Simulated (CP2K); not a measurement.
# SnCNF2 (SMILES N#[C][Sn]([F])[F]): AM1

Aim: the vertical doublet–quartet gap of SnCNF2 at AM1, from 2 runs. 

The calculation is run with CP2K 2026.2.

2 further runs of the same task are left out: 2 set aside as unsound or not needed.

## (1) The system as given

SnCNF2: 5 atoms, total charge 0, spin state doublet. SMILES: `N#[C][Sn]([F])[F]`. Geometry: a GFN2-xTB relaxation, a rough one for these elements and not checked as a minimum.

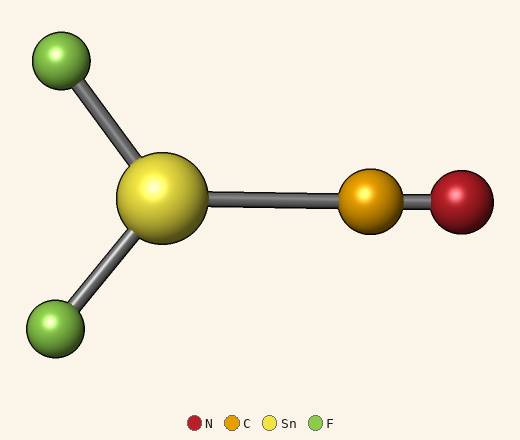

Viewed from a chosen angle; nitrogen red, carbon amber, tin yellow, fluorine green.

## (2) Energy and forces at AM1

Input file job.py:

```python
import numpy as np
from ase import Atoms
from ase.calculators.cp2k import CP2K

atoms = Atoms(['N', 'C', 'Sn', 'F', 'F'],
              positions=[(1.449970, -1.892380, 1.825330),
                         (0.892760, -1.182120, 1.127970),
                         (-0.369390, 0.465080, -0.460590),
                         (-2.144010, 0.127020, -1.599740),
                         (0.170670, 2.482400, -0.892970)])
atoms.set_cell([13.6, 14.4, 13.4])
atoms.center()
inp = """
&FORCE_EVAL
 METHOD QUICKSTEP
 &DFT
  MULTIPLICITY 2
  UNRESTRICTED_KOHN_SHAM T
  &QS
   METHOD AM1
   EPS_DEFAULT 1.0E-10
   &SE
    &COULOMB
     CUTOFF [angstrom] 50
     RC_RANGE [angstrom] 0
    &END COULOMB
    &EXCHANGE
     CUTOFF [angstrom] 50
     RC_RANGE [angstrom] 0
    &END EXCHANGE
   &END SE
  &END QS
  &POISSON
   PERIODIC NONE
   POISSON_SOLVER ANALYTIC
  &END POISSON
  &SCF
   SCF_GUESS ATOMIC
   EPS_SCF 1.0E-07
   MAX_SCF 150
   ADDED_MOS 2
   &DIAGONALIZATION
    ALGORITHM STANDARD
   &END DIAGONALIZATION
   &MIXING
    METHOD DIRECT_P_MIXING
    ALPHA 0.4
   &END MIXING
  &END SCF
  &PRINT
   &MOMENTS
    PERIODIC F
    REFERENCE COM
    MAX_MOMENT 1
   &END MOMENTS
   &MO ON
    ENERGIES T
    OCCUPATION_NUMBERS T
    NDIGITS 6
    &EACH
     QS_SCF 0
    &END EACH
    ADD_LAST NUMERIC
   &END MO
   &HIRSHFELD OFF
   &END HIRSHFELD
  &END PRINT
 &END DFT
 &SUBSYS
 &END SUBSYS
&END FORCE_EVAL
"""
cp2k = CP2K(command="cp2k.psmp -s", label="gas", inp=inp, basis_set=None, basis_set_file=None, potential_file=None, pseudo_potential=None, xc=None, cutoff=None, max_scf=None, charge=None, uks=False,
            force_eval_method=None, print_level="LOW", poisson_solver=None, stress_tensor=False)
atoms.calc = cp2k
e = atoms.get_potential_energy()
f = atoms.get_forces()
print(f"energy = {e:.6f} eV")
print("forces (eV/angstrom):")
for s, v in zip(atoms.get_chemical_symbols(), f):
    print(f"{s:2s} {v[0]:10.5f} {v[1]:10.5f} {v[2]:10.5f}")
```

The run is started by

```bash
$ OMP_NUM_THREADS=1 python job.py
```

The log of the run:

```text
energy = -1384.659363 eV
forces (eV/angstrom):
N     1.32958   -1.70856    1.66670
C    -2.80910    3.64054   -3.52640
Sn   -0.32000    0.52808   -0.43922
F     2.54496    0.44467    1.65160
F    -0.74544   -2.90473    0.64731
```

gas.out, cut to the lines that bear on the results:

```text
CP2K| version string:                                       CP2K version 2026.2
[...]
 GLOBAL| Method name                                                        CP2K
[...]
 GLOBAL| Run type                                                   ENERGY_FORCE
[...]
 *** WARNING in qs_kind_types.F:2264 :: Information provided in the input ***
 *** file regarding BASIS for KIND <N> will be ignored!                   ***
 *** WARNING in qs_kind_types.F:2264 :: Information provided in the input ***
 *** file regarding BASIS for KIND <C> will be ignored!                   ***
 *** WARNING in qs_kind_types.F:2264 :: Information provided in the input ***
 *** file regarding BASIS for KIND <Sn> will be ignored!                  ***
 *** WARNING in qs_kind_types.F:2264 :: Information provided in the input ***
 *** file regarding BASIS for KIND <F> will be ignored!                   ***
[...]
  *** SCF run converged in    30 steps ***
[...]
 SE_DIPOLE| Moment [Debye]          0.62040603      -0.66498658       0.73806534
 SE_DIPOLE| Derivative [a.u.]       0.00000000       0.00000000       0.00000000
 ENERGY| Total FORCE_EVAL ( QS ) energy [hartree]            -50.885297514103989
[...]
```

Run time: 1.2 s. Hardware: 1 thread of Arm Neoverse N1, shared host; peak memory 0.14 GiB.

## (3) The quartet at the same level

Input file cp2k_ase.py:

```python
import numpy as np
from ase import Atoms
from ase.calculators.cp2k import CP2K

atoms = Atoms(['N', 'C', 'Sn', 'F', 'F'],
              positions=[(1.449970, -1.892380, 1.825330),
                         (0.892760, -1.182120, 1.127970),
                         (-0.369390, 0.465080, -0.460590),
                         (-2.144010, 0.127020, -1.599740),
                         (0.170670, 2.482400, -0.892970)])
atoms.set_cell([13.6, 14.4, 13.4])
atoms.center()
template = """
&FORCE_EVAL
 METHOD QUICKSTEP
 &DFT
  MULTIPLICITY 4
  UNRESTRICTED_KOHN_SHAM T
  # Quickstep
  &QS
   METHOD AM1
   EPS_DEFAULT 1.0E-10
   &SE
    &COULOMB
     CUTOFF [angstrom] 50
     RC_RANGE [angstrom] 0
    &END COULOMB
    &EXCHANGE
     CUTOFF [angstrom] 50
     RC_RANGE [angstrom] 0
    &END EXCHANGE
   &END SE
  &END QS
  &POISSON
   PERIODIC NONE
   POISSON_SOLVER ANALYTIC
  &END POISSON
  # self-consistent field
  &SCF
   SCF_GUESS ATOMIC
   EPS_SCF 1.0E-07
   MAX_SCF 150
   ADDED_MOS 8
   &DIAGONALIZATION
    ALGORITHM STANDARD
   &END DIAGONALIZATION
   &MIXING
    METHOD DIRECT_P_MIXING
    ALPHA 0.4
   &END MIXING
  &END SCF
  # extra output
  &PRINT
   &MOMENTS
    PERIODIC F
    REFERENCE COM
    MAX_MOMENT 1
   &END MOMENTS
   &MO ON
    ENERGIES T
    OCCUPATION_NUMBERS T
    NDIGITS 6
    &EACH
     QS_SCF 0
    &END EACH
    ADD_LAST NUMERIC
   &END MO
   &HIRSHFELD OFF
   &END HIRSHFELD
  &END PRINT
 &END DFT
 &SUBSYS
 &END SUBSYS
&END FORCE_EVAL
"""
cp2k = CP2K(command="cp2k.psmp -s", label="calc", inp=template, basis_set=None, basis_set_file=None, potential_file=None, pseudo_potential=None, xc=None, cutoff=None, max_scf=None, charge=None, uks=False,
            force_eval_method=None, print_level="LOW", poisson_solver=None, stress_tensor=False)
atoms.calc = cp2k
e = atoms.get_potential_energy()
f = atoms.get_forces()
print(f"energy = {e:.6f} eV")
print("forces (eV/angstrom):")
for s, v in zip(atoms.get_chemical_symbols(), f):
    print(f"{s:2s} {v[0]:10.5f} {v[1]:10.5f} {v[2]:10.5f}")
```

The run is started by

```bash
$ OMP_NUM_THREADS=1 python cp2k_ase.py
```

The log of the run:

```text
energy = -1381.606064 eV
forces (eV/angstrom):
N     0.52970   -0.67587    0.66395
C    -0.61084    0.78535   -0.76827
Sn   -1.92738    2.59655   -2.44106
F     2.68682    0.35398    1.78853
F    -0.67829   -3.06001    0.75685
```

calc.out, cut to the lines that bear on the results:

```text
CP2K| version string:                                       CP2K version 2026.2
[...]
 GLOBAL| Method name                                                        CP2K
[...]
 GLOBAL| Run type                                                   ENERGY_FORCE
[...]
 *** WARNING in qs_kind_types.F:2264 :: Information provided in the input ***
 *** file regarding BASIS for KIND <N> will be ignored!                   ***
 *** WARNING in qs_kind_types.F:2264 :: Information provided in the input ***
 *** file regarding BASIS for KIND <C> will be ignored!                   ***
 *** WARNING in qs_kind_types.F:2264 :: Information provided in the input ***
 *** file regarding BASIS for KIND <Sn> will be ignored!                  ***
 *** WARNING in qs_kind_types.F:2264 :: Information provided in the input ***
 *** file regarding BASIS for KIND <F> will be ignored!                   ***
[...]
 *** WARNING in qs_environment.F:2210 :: More added MOs requested than     ***
[... 2 lines left out ...]
 *** warning.                                                              ***
[...]
  *** SCF run converged in    32 steps ***
[...]
 SE_DIPOLE| Moment [Debye]         -2.63237018       3.54760536      -3.33895500
 SE_DIPOLE| Derivative [a.u.]       0.00000000       0.00000000       0.00000000
 ENERGY| Total FORCE_EVAL ( QS ) energy [hartree]            -50.773090807938623
[...]
```

It took 1.3 s on 1 thread of Arm Neoverse N1, shared host; peak memory 0.14 GiB.

## (4) Summary of results

At AM1:

```
                                        quantity          value
                           doublet: total energy   -50.88530 Eh
                          doublet: dipole moment         1.17 D
     doublet: HOMO energy (highest over α and β)      -10.85 eV
      doublet: LUMO energy (lowest over α and β)       -3.44 eV
                      doublet: heat of formation  21.1 kcal/mol
                           quartet: total energy   -50.77309 Eh
                          quartet: dipole moment         5.54 D
     quartet: HOMO energy (highest over α and β)       -8.09 eV
      quartet: LUMO energy (lowest over α and β)       -5.52 eV
                      quartet: heat of formation  91.5 kcal/mol
vertical energy of the quartet above the doublet       3.053 eV
```

At this shape the quartet lies 3.05 eV (70 kcal/mol) above the doublet.
